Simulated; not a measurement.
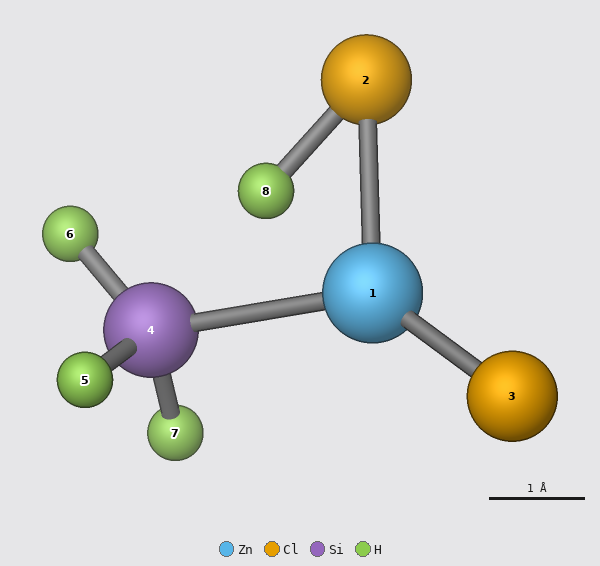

**Figure 1.** The structure as given in the input (ball-and-stick view, seen at a tilt; atoms are numbered from 1 in the order of the input). Sticks mark near contacts. Bond lengths as drawn: Cl–H 1.59 Å, Cl–Zn 2.12 to 2.40 Å, H–Si 1.48 Å and Si–Zn 2.58 Å.

# ZnSiH₄Cl₂: molecular dynamics (part 1 of 5)

The run: molecular dynamics of ZnSiH₄Cl₂. Method and program: RKS BHLYP-D4/def2-SVP.

It belongs to a series of runs on one base structure; here: dynamics from the highest image of the converged band. Figures and captions count atoms from 1; the log counts them from 0 in places.

## Input
```yaml
crystal:
  periodic: [false, false, false]
  atoms:
    - { symbol: Zn, position_ang: [-0.406992, 0.038132, -0.021221] }
    - { symbol: Cl, position_ang: [0.563951, -0.210235, 2.15523] }
    - { symbol: Cl, position_ang: [0.458084, 0.213014, -1.948851] }
    - { symbol: Si, position_ang: [-2.756044, 0.012312, 1.035175] }
    - { symbol: H, position_ang: [-3.400144, -1.059847, 0.241451] }
    - { symbol: H, position_ang: [-3.063221, -0.202832, 2.468729] }
    - { symbol: H, position_ang: [-3.277942, 1.336192, 0.624755] }
    - { symbol: H, position_ang: [-0.953491, -0.126737, 1.680031] }
basis:
  gaussian: { orbitals: def2-SVP }
hamiltonian:
  xc: { name: BHLYP }
  dispersion: d4
md:
  timestep: 0.5
  n_steps: 200
  ensemble: nve
  temperature: 300.0
  initial_velocities: maxwell_boltzmann
  seed: 11492
```

Launch command:
```bash
dft run input.yaml --threads 2 --pin off --max-ram 3072MiB --backend cpu --events-out ev --progress --plain --runs-dir out
```

## Log
```
Engine: dft, aarch64-unknown-linux-gnu
Functional definition: BHLYP
  parameter a = 0.5
  exchange = (1 - a)*b88_x + a*exact_x
  correlation = lyp_c
1047 factors; integrals over basis functions are off by at most 3.2e-4 eV
mean field evaluation 1: about -81388.3849 eV, gradient 2.7e1 eV
mean field evaluation 2: about -81388.5276 eV, gradient 3.0e1 eV
mean field evaluation 4: about -81390.0417 eV, gradient 7.9e-1 eV
mean field evaluation 8: about -81390.1770 eV, gradient 8.0e-2 eV
mean field evaluation 16: about -81390.1771 eV, gradient 5.1e-5 eV
mean field -81390.17706310 eV, -2991.0338388253 hartree, gradient 5.1e-5 eV, S^2 0.000000; 0 other end points of the search recorded, 0 dependent functions left out
the calculation of the forces begins
reference -81390.17724469 eV, -2991.0338454988 hartree; 41, 41 occupied and 64, 64 virtual orbitals, 1047 factors
md step     0: t =     0.00 fs  T =   300.0 K  F+E_penalty+E_count = -81390.46341446 eV  E_kin = 0.232668 eV  conserved = -81390.23074646 eV  (26 SCF iters)
these checks for a lower state are left out or cut short: starts, cluster_reference, orbital_swaps, neighbouring_geometries, increment
1047 factors; integrals over basis functions are off by at most 3.2e-4 eV
mean field -81390.17622085 eV, -2991.0338078733 hartree, gradient 2.3e-5 eV, S^2 0.000000; 0 other end points of the search recorded, 0 dependent functions left out
the calculation of the forces begins
reference -81390.17640250 eV, -2991.0338145490 hartree; 41, 41 occupied and 64, 64 virtual orbitals, 1047 factors
md step     1: t =     0.50 fs  T =   298.9 K  F+E_penalty+E_count = -81390.46258237 eV  E_kin = 0.231839 eV  conserved = -81390.23074301 eV  (25 SCF iters, 3 dispersion substeps)
[... from here on the SCF iterations and repeated set-up lines of each step are left out, up to the last step ...]
md step     2: t =     1.00 fs  T =   295.8 K  F+E_penalty+E_count = -81390.46011816 eV  E_kin = 0.229389 eV  conserved = -81390.23072906 eV  (25 SCF iters, 3 dispersion substeps)
md step     3: t =     1.50 fs  T =   290.8 K  F+E_penalty+E_count = -81390.45625104 eV  E_kin = 0.225544 eV  conserved = -81390.23070714 eV  (24 SCF iters, 3 dispersion substeps)
md step     4: t =     2.00 fs  T =   284.5 K  F+E_penalty+E_count = -81390.45133644 eV  E_kin = 0.220656 eV  conserved = -81390.23068085 eV  (25 SCF iters, 3 dispersion substeps)
md step     5: t =     2.50 fs  T =   277.4 K  F+E_penalty+E_count = -81390.44579961 eV  E_kin = 0.215145 eV  conserved = -81390.23065462 eV  (24 SCF iters, 3 dispersion substeps)
md step     6: t =     3.00 fs  T =   270.1 K  F+E_penalty+E_count = -81390.44007182 eV  E_kin = 0.209441 eV  conserved = -81390.23063101 eV  (24 SCF iters, 3 dispersion substeps)
md step     7: t =     3.50 fs  T =   262.9 K  F+E_penalty+E_count = -81390.43453663 eV  E_kin = 0.203924 eV  conserved = -81390.23061305 eV  (25 SCF iters, 3 dispersion substeps)
md step     8: t =     4.00 fs  T =   256.4 K  F+E_penalty+E_count = -81390.42948506 eV  E_kin = 0.198883 eV  conserved = -81390.23060214 eV  (25 SCF iters, 3 dispersion substeps)
md step     9: t =     4.50 fs  T =   250.8 K  F+E_penalty+E_count = -81390.42509145 eV  E_kin = 0.194492 eV  conserved = -81390.23059904 eV  (25 SCF iters, 3 dispersion substeps)
md step    10: t =     5.00 fs  T =   246.0 K  F+E_penalty+E_count = -81390.42140645 eV  E_kin = 0.190804 eV  conserved = -81390.23060274 eV  (24 SCF iters, 3 dispersion substeps)
md step    11: t =     5.50 fs  T =   242.1 K  F+E_penalty+E_count = -81390.41837009 eV  E_kin = 0.187759 eV  conserved = -81390.23061154 eV  (24 SCF iters, 3 dispersion substeps)
md step    12: t =     6.00 fs  T =   238.8 K  F+E_penalty+E_count = -81390.41583847 eV  E_kin = 0.185215 eV  conserved = -81390.23062313 eV  (24 SCF iters, 3 dispersion substeps)
md step    13: t =     6.50 fs  T =   235.9 K  F+E_penalty+E_count = -81390.41362057 eV  E_kin = 0.182986 eV  conserved = -81390.23063435 eV  (24 SCF iters, 3 dispersion substeps)
md step    14: t =     7.00 fs  T =   233.2 K  F+E_penalty+E_count = -81390.41152299 eV  E_kin = 0.180880 eV  conserved = -81390.23064326 eV  (25 SCF iters, 3 dispersion substeps)
md step    15: t =     7.50 fs  T =   230.5 K  F+E_penalty+E_count = -81390.40939117 eV  E_kin = 0.178744 eV  conserved = -81390.23064756 eV  (24 SCF iters, 3 dispersion substeps)
md step    16: t =     8.00 fs  T =   227.6 K  F+E_penalty+E_count = -81390.40714718 eV  E_kin = 0.176502 eV  conserved = -81390.23064537 eV  (25 SCF iters, 3 dispersion substeps)
md step    17: t =     8.50 fs  T =   224.6 K  F+E_penalty+E_count = -81390.40481621 eV  E_kin = 0.174180 eV  conserved = -81390.23063611 eV  (24 SCF iters, 3 dispersion substeps)
md step    18: t =     9.00 fs  T =   221.7 K  F+E_penalty+E_count = -81390.40253486 eV  E_kin = 0.171914 eV  conserved = -81390.23062068 eV  (26 SCF iters, 3 dispersion substeps)
md step    19: t =     9.50 fs  T =   219.1 K  F+E_penalty+E_count = -81390.40053773 eV  E_kin = 0.169936 eV  conserved = -81390.23060128 eV  (26 SCF iters, 3 dispersion substeps)
md step    20: t =    10.00 fs  T =   217.3 K  F+E_penalty+E_count = -81390.39912199 eV  E_kin = 0.168541 eV  conserved = -81390.23058132 eV  (25 SCF iters, 3 dispersion substeps)
md step    21: t =    10.50 fs  T =   216.7 K  F+E_penalty+E_count = -81390.39859325 eV  E_kin = 0.168028 eV  conserved = -81390.23056499 eV  (28 SCF iters, 3 dispersion substeps)
md step    22: t =    11.00 fs  T =   217.5 K  F+E_penalty+E_count = -81390.39920172 eV  E_kin = 0.168646 eV  conserved = -81390.23055607 eV  (26 SCF iters, 3 dispersion substeps)
md step    23: t =    11.50 fs  T =   219.9 K  F+E_penalty+E_count = -81390.40108328 eV  E_kin = 0.170526 eV  conserved = -81390.23055717 eV  (25 SCF iters, 3 dispersion substeps)
md step    24: t =    12.00 fs  T =   223.9 K  F+E_penalty+E_count = -81390.40421931 eV  E_kin = 0.173650 eV  conserved = -81390.23056892 eV  (26 SCF iters, 3 dispersion substeps)
md step    25: t =    12.50 fs  T =   229.3 K  F+E_penalty+E_count = -81390.40842718 eV  E_kin = 0.177837 eV  conserved = -81390.23058969 eV  (25 SCF iters, 3 dispersion substeps)
md step    26: t =    13.00 fs  T =   235.7 K  F+E_penalty+E_count = -81390.41338608 eV  E_kin = 0.182770 eV  conserved = -81390.23061579 eV  (26 SCF iters, 3 dispersion substeps)
md step    27: t =    13.50 fs  T =   242.5 K  F+E_penalty+E_count = -81390.41869380 eV  E_kin = 0.188051 eV  conserved = -81390.23064249 eV  (26 SCF iters, 3 dispersion substeps)
md step    28: t =    14.00 fs  T =   249.2 K  F+E_penalty+E_count = -81390.42394142 eV  E_kin = 0.193277 eV  conserved = -81390.23066458 eV  (26 SCF iters, 3 dispersion substeps)
md step    29: t =    14.50 fs  T =   255.4 K  F+E_penalty+E_count = -81390.42879103 eV  E_kin = 0.198113 eV  conserved = -81390.23067849 eV  (26 SCF iters, 3 dispersion substeps)
md step    30: t =    15.00 fs  T =   260.9 K  F+E_penalty+E_count = -81390.43303648 eV  E_kin = 0.202355 eV  conserved = -81390.23068187 eV  (26 SCF iters, 3 dispersion substeps)
md step    31: t =    15.50 fs  T =   265.6 K  F+E_penalty+E_count = -81390.43663881 eV  E_kin = 0.205964 eV  conserved = -81390.23067464 eV  (26 SCF iters, 3 dispersion substeps)
md step    32: t =    16.00 fs  T =   269.6 K  F+E_penalty+E_count = -81390.43972819 eV  E_kin = 0.209069 eV  conserved = -81390.23065875 eV  (26 SCF iters, 3 dispersion substeps)
md step    33: t =    16.50 fs  T =   273.3 K  F+E_penalty+E_count = -81390.44257456 eV  E_kin = 0.211937 eV  conserved = -81390.23063760 eV  (26 SCF iters, 3 dispersion substeps)
md step    34: t =    17.00 fs  T =   277.1 K  F+E_penalty+E_count = -81390.44553470 eV  E_kin = 0.214918 eV  conserved = -81390.23061636 eV  (26 SCF iters, 3 dispersion substeps)
md step    35: t =    17.50 fs  T =   281.6 K  F+E_penalty+E_count = -81390.44898091 eV  E_kin = 0.218382 eV  conserved = -81390.23059913 eV  (26 SCF iters, 3 dispersion substeps)
md step    36: t =    18.00 fs  T =   287.1 K  F+E_penalty+E_count = -81390.45322889 eV  E_kin = 0.222638 eV  conserved = -81390.23059051 eV  (26 SCF iters, 3 dispersion substeps)
md step    37: t =    18.50 fs  T =   293.8 K  F+E_penalty+E_count = -81390.45846766 eV  E_kin = 0.227873 eV  conserved = -81390.23059510 eV  (32 SCF iters, 3 dispersion substeps)
md step    38: t =    19.00 fs  T =   301.8 K  F+E_penalty+E_count = -81390.46469955 eV  E_kin = 0.234085 eV  conserved = -81390.23061486 eV  (33 SCF iters, 3 dispersion substeps)
md step    39: t =    19.50 fs  T =   310.8 K  F+E_penalty+E_count = -81390.47170550 eV  E_kin = 0.241054 eV  conserved = -81390.23065100 eV  (32 SCF iters, 3 dispersion substeps)
md step    40: t =    20.00 fs  T =   320.2 K  F+E_penalty+E_count = -81390.47903700 eV  E_kin = 0.248336 eV  conserved = -81390.23070117 eV  (32 SCF iters, 3 dispersion substeps)
md step    41: t =    20.50 fs  T =   329.2 K  F+E_penalty+E_count = -81390.48605639 eV  E_kin = 0.255297 eV  conserved = -81390.23075956 eV  (32 SCF iters, 3 dispersion substeps)
md step    42: t =    21.00 fs  T =   336.8 K  F+E_penalty+E_count = -81390.49203676 eV  E_kin = 0.261222 eV  conserved = -81390.23081435 eV  (27 SCF iters, 3 dispersion substeps)
md step    43: t =    21.50 fs  T =   342.3 K  F+E_penalty+E_count = -81390.49633989 eV  E_kin = 0.265491 eV  conserved = -81390.23084847 eV  (32 SCF iters, 3 dispersion substeps)
md step    44: t =    22.00 fs  T =   345.3 K  F+E_penalty+E_count = -81390.49866388 eV  E_kin = 0.267820 eV  conserved = -81390.23084425 eV  (32 SCF iters, 3 dispersion substeps)
md step    45: t =    22.50 fs  T =   346.2 K  F+E_penalty+E_count = -81390.49930589 eV  E_kin = 0.268519 eV  conserved = -81390.23078726 eV  (32 SCF iters, 3 dispersion substeps)
md step    46: t =    23.00 fs  T =   346.4 K  F+E_penalty+E_count = -81390.49934581 eV  E_kin = 0.268667 eV  conserved = -81390.23067833 eV  (32 SCF iters, 3 dispersion substeps)
md step    47: t =    23.50 fs  T =   348.2 K  F+E_penalty+E_count = -81390.50060280 eV  E_kin = 0.270062 eV  conserved = -81390.23054053 eV  (33 SCF iters, 3 dispersion substeps)
md step    48: t =    24.00 fs  T =   354.4 K  F+E_penalty+E_count = -81390.50526634 eV  E_kin = 0.274849 eV  conserved = -81390.23041721 eV  (32 SCF iters, 3 dispersion substeps)
md step    49: t =    24.50 fs  T =   367.3 K  F+E_penalty+E_count = -81390.51524001 eV  E_kin = 0.284883 eV  conserved = -81390.23035680 eV  (32 SCF iters, 3 dispersion substeps)
md step    50: t =    25.00 fs  T =   388.2 K  F+E_penalty+E_count = -81390.53142871 eV  E_kin = 0.301039 eV  conserved = -81390.23038935 eV  (32 SCF iters, 3 dispersion substeps)
md step    51: t =    25.50 fs  T =   416.2 K  F+E_penalty+E_count = -81390.55330863 eV  E_kin = 0.322799 eV  conserved = -81390.23050967 eV  (32 SCF iters, 3 dispersion substeps)
md step    52: t =    26.00 fs  T =   449.1 K  F+E_penalty+E_count = -81390.57902154 eV  E_kin = 0.348343 eV  conserved = -81390.23067885 eV  (32 SCF iters, 3 dispersion substeps)
md step    53: t =    26.50 fs  T =   483.7 K  F+E_penalty+E_count = -81390.60596840 eV  E_kin = 0.375125 eV  conserved = -81390.23084340 eV  (33 SCF iters, 3 dispersion substeps)
md step    54: t =    27.00 fs  T =   516.6 K  F+E_penalty+E_count = -81390.63162480 eV  E_kin = 0.400667 eV  conserved = -81390.23095792 eV  (32 SCF iters, 3 dispersion substeps)
md step    55: t =    27.50 fs  T =   545.7 K  F+E_penalty+E_count = -81390.65423761 eV  E_kin = 0.423238 eV  conserved = -81390.23099986 eV  (32 SCF iters, 3 dispersion substeps)
md step    56: t =    28.00 fs  T =   570.2 K  F+E_penalty+E_count = -81390.67318521 eV  E_kin = 0.442215 eV  conserved = -81390.23097010 eV  (32 SCF iters, 3 dispersion substeps)
md step    57: t =    28.50 fs  T =   590.7 K  F+E_penalty+E_count = -81390.68897753 eV  E_kin = 0.458092 eV  conserved = -81390.23088534 eV  (32 SCF iters, 3 dispersion substeps)
md step    58: t =    29.00 fs  T =   608.9 K  F+E_penalty+E_count = -81390.70299970 eV  E_kin = 0.472229 eV  conserved = -81390.23077065 eV  (32 SCF iters, 3 dispersion substeps)
md step    59: t =    29.50 fs  T =   627.3 K  F+E_penalty+E_count = -81390.71712609 eV  E_kin = 0.486474 eV  conserved = -81390.23065180 eV  (27 SCF iters, 3 dispersion substeps)
md step    60: t =    30.00 fs  T =   648.2 K  F+E_penalty+E_count = -81390.73330669 eV  E_kin = 0.502753 eV  conserved = -81390.23055326 eV  (32 SCF iters, 3 dispersion substeps)
md step    61: t =    30.50 fs  T =   673.9 K  F+E_penalty+E_count = -81390.75317338 eV  E_kin = 0.522677 eV  conserved = -81390.23049631 eV  (32 SCF iters, 3 dispersion substeps)
md step    62: t =    31.00 fs  T =   705.5 K  F+E_penalty+E_count = -81390.77769398 eV  E_kin = 0.547195 eV  conserved = -81390.23049852 eV  (31 SCF iters, 3 dispersion substeps)
md step    63: t =    31.50 fs  T =   743.1 K  F+E_penalty+E_count = -81390.80689663 eV  E_kin = 0.576326 eV  conserved = -81390.23057062 eV  (31 SCF iters, 3 dispersion substeps)
md step    64: t =    32.00 fs  T =   785.2 K  F+E_penalty+E_count = -81390.83971144 eV  E_kin = 0.609001 eV  conserved = -81390.23071049 eV  (31 SCF iters, 3 dispersion substeps)
md step    65: t =    32.50 fs  T =   829.2 K  F+E_penalty+E_count = -81390.87400686 eV  E_kin = 0.643107 eV  conserved = -81390.23089982 eV  (31 SCF iters, 3 dispersion substeps)
md step    66: t =    33.00 fs  T =   871.4 K  F+E_penalty+E_count = -81390.90689609 eV  E_kin = 0.675798 eV  conserved = -81390.23109785 eV  (31 SCF iters, 3 dispersion substeps)
md step    67: t =    33.50 fs  T =   907.9 K  F+E_penalty+E_count = -81390.93537187 eV  E_kin = 0.704126 eV  conserved = -81390.23124619 eV  (31 SCF iters, 3 dispersion substeps)
md step    68: t =    34.00 fs  T =   936.0 K  F+E_penalty+E_count = -81390.95720314 eV  E_kin = 0.725919 eV  conserved = -81390.23128387 eV  (31 SCF iters, 3 dispersion substeps)
md step    69: t =    34.50 fs  T =   955.0 K  F+E_penalty+E_count = -81390.97184801 eV  E_kin = 0.740673 eV  conserved = -81390.23117528 eV  (31 SCF iters, 3 dispersion substeps)
md step    70: t =    35.00 fs  T =   967.0 K  F+E_penalty+E_count = -81390.98094696 eV  E_kin = 0.750002 eV  conserved = -81390.23094537 eV  (31 SCF iters, 3 dispersion substeps)
md step    71: t =    35.50 fs  T =   976.4 K  F+E_penalty+E_count = -81390.98792139 eV  E_kin = 0.757234 eV  conserved = -81390.23068753 eV  (31 SCF iters, 3 dispersion substeps)
md step    72: t =    36.00 fs  T =   987.7 K  F+E_penalty+E_count = -81390.99656607 eV  E_kin = 0.766035 eV  conserved = -81390.23053120 eV  (31 SCF iters, 3 dispersion substeps)
md step    73: t =    36.50 fs  T =  1003.9 K  F+E_penalty+E_count = -81391.00916449 eV  E_kin = 0.778598 eV  conserved = -81390.23056659 eV  (31 SCF iters, 3 dispersion substeps)
md step    74: t =    37.00 fs  T =  1024.3 K  F+E_penalty+E_count = -81391.02518803 eV  E_kin = 0.794403 eV  conserved = -81390.23078531 eV  (31 SCF iters, 3 dispersion substeps)
md step    75: t =    37.50 fs  T =  1044.8 K  F+E_penalty+E_count = -81391.04142376 eV  E_kin = 0.810337 eV  conserved = -81390.23108706 eV  (31 SCF iters, 3 dispersion substeps)
md step    76: t =    38.00 fs  T =  1060.0 K  F+E_penalty+E_count = -81391.05345888 eV  E_kin = 0.822120 eV  conserved = -81390.23133848 eV  (31 SCF iters, 3 dispersion substeps)
md step    77: t =    38.50 fs  T =  1065.3 K  F+E_penalty+E_count = -81391.05762809 eV  E_kin = 0.826178 eV  conserved = -81390.23145028 eV  (27 SCF iters, 3 dispersion substeps)
md step    78: t =    39.00 fs  T =  1058.6 K  F+E_penalty+E_count = -81391.05237851 eV  E_kin = 0.820977 eV  conserved = -81390.23140136 eV  (31 SCF iters, 3 dispersion substeps)
md step    79: t =    39.50 fs  T =  1041.0 K  F+E_penalty+E_count = -81391.03861111 eV  E_kin = 0.807383 eV  conserved = -81390.23122859 eV  (31 SCF iters, 3 dispersion substeps)
md step    80: t =    40.00 fs  T =  1016.2 K  F+E_penalty+E_count = -81391.01915072 eV  E_kin = 0.788157 eV  conserved = -81390.23099353 eV  (31 SCF iters, 3 dispersion substeps)
md step    81: t =    40.50 fs  T =   989.0 K  F+E_penalty+E_count = -81390.99780494 eV  E_kin = 0.767048 eV  conserved = -81390.23075655 eV  (31 SCF iters, 3 dispersion substeps)
md step    82: t =    41.00 fs  T =   964.3 K  F+E_penalty+E_count = -81390.97841068 eV  E_kin = 0.747846 eV  conserved = -81390.23056459 eV  (31 SCF iters, 3 dispersion substeps)
md step    83: t =    41.50 fs  T =   945.9 K  F+E_penalty+E_count = -81390.96407941 eV  E_kin = 0.733632 eV  conserved = -81390.23044743 eV  (31 SCF iters, 3 dispersion substeps)
md step    84: t =    42.00 fs  T =   936.5 K  F+E_penalty+E_count = -81390.95670184 eV  E_kin = 0.726282 eV  conserved = -81390.23041957 eV  (24 SCF iters, 3 dispersion substeps)
md step    85: t =    42.50 fs  T =   936.4 K  F+E_penalty+E_count = -81390.95669454 eV  E_kin = 0.726209 eV  conserved = -81390.23048567 eV  (24 SCF iters, 3 dispersion substeps)
md step    86: t =    43.00 fs  T =   944.2 K  F+E_penalty+E_count = -81390.96294747 eV  E_kin = 0.732311 eV  conserved = -81390.23063610 eV  (31 SCF iters, 3 dispersion substeps)
md step    87: t =    43.50 fs  T =   956.9 K  F+E_penalty+E_count = -81390.97298403 eV  E_kin = 0.742136 eV  conserved = -81390.23084814 eV  (32 SCF iters, 3 dispersion substeps)
md step    88: t =    44.00 fs  T =   970.0 K  F+E_penalty+E_count = -81390.98335045 eV  E_kin = 0.752269 eV  conserved = -81390.23108126 eV  (32 SCF iters, 3 dispersion substeps)
md step    89: t =    44.50 fs  T =   978.7 K  F+E_penalty+E_count = -81390.99028408 eV  E_kin = 0.759007 eV  conserved = -81390.23127698 eV  (32 SCF iters, 3 dispersion substeps)
md step    90: t =    45.00 fs  T =   979.0 K  F+E_penalty+E_count = -81390.99065404 eV  E_kin = 0.759288 eV  conserved = -81390.23136614 eV  (32 SCF iters, 3 dispersion substeps)
md step    91: t =    45.50 fs  T =   969.3 K  F+E_penalty+E_count = -81390.98304980 eV  E_kin = 0.751743 eV  conserved = -81390.23130688 eV  (32 SCF iters, 3 dispersion substeps)
md step    92: t =    46.00 fs  T =   950.9 K  F+E_penalty+E_count = -81390.96856184 eV  E_kin = 0.737504 eV  conserved = -81390.23105774 eV  (31 SCF iters, 3 dispersion substeps)
md step    93: t =    46.50 fs  T =   928.7 K  F+E_penalty+E_count = -81390.95096014 eV  E_kin = 0.720251 eV  conserved = -81390.23070957 eV  (31 SCF iters, 3 dispersion substeps)
md step    94: t =    47.00 fs  T =   909.2 K  F+E_penalty+E_count = -81390.93550980 eV  E_kin = 0.705110 eV  conserved = -81390.23039953 eV  (31 SCF iters, 3 dispersion substeps)
md step    95: t =    47.50 fs  T =   898.2 K  F+E_penalty+E_count = -81390.92687970 eV  E_kin = 0.696607 eV  conserved = -81390.23027279 eV  (27 SCF iters, 3 dispersion substeps)
md step    96: t =    48.00 fs  T =   898.2 K  F+E_penalty+E_count = -81390.92698474 eV  E_kin = 0.696595 eV  conserved = -81390.23038978 eV  (31 SCF iters, 3 dispersion substeps)
md step    97: t =    48.50 fs  T =   906.9 K  F+E_penalty+E_count = -81390.93407408 eV  E_kin = 0.703386 eV  conserved = -81390.23068851 eV  (31 SCF iters, 3 dispersion substeps)
md step    98: t =    49.00 fs  T =   918.8 K  F+E_penalty+E_count = -81390.94363669 eV  E_kin = 0.712611 eV  conserved = -81390.23102574 eV  (31 SCF iters, 3 dispersion substeps)
md step    99: t =    49.50 fs  T =   927.4 K  F+E_penalty+E_count = -81390.95052107 eV  E_kin = 0.719256 eV  conserved = -81390.23126535 eV  (32 SCF iters, 3 dispersion substeps)
md step   100: t =    50.00 fs  T =   927.9 K  F+E_penalty+E_count = -81390.95099704 eV  E_kin = 0.719656 eV  conserved = -81390.23134116 eV  (32 SCF iters, 3 dispersion substeps)
md step   101: t =    50.50 fs  T =   918.8 K  F+E_penalty+E_count = -81390.94381345 eV  E_kin = 0.712550 eV  conserved = -81390.23126298 eV  (32 SCF iters, 3 dispersion substeps)
md step   102: t =    51.00 fs  T =   901.3 K  F+E_penalty+E_count = -81390.93010792 eV  E_kin = 0.699021 eV  conserved = -81390.23108703 eV  (33 SCF iters, 3 dispersion substeps)
```

Time and hardware: a run of the BHLYP-D4/def2-SVP dynamics calculation behind this (8 atoms in its input) took 11 min (wall time) on 2 threads of Arm Neoverse V1, with a peak memory of 0.25 GiB. The host was shared, so the time is rough. The program was a development build.
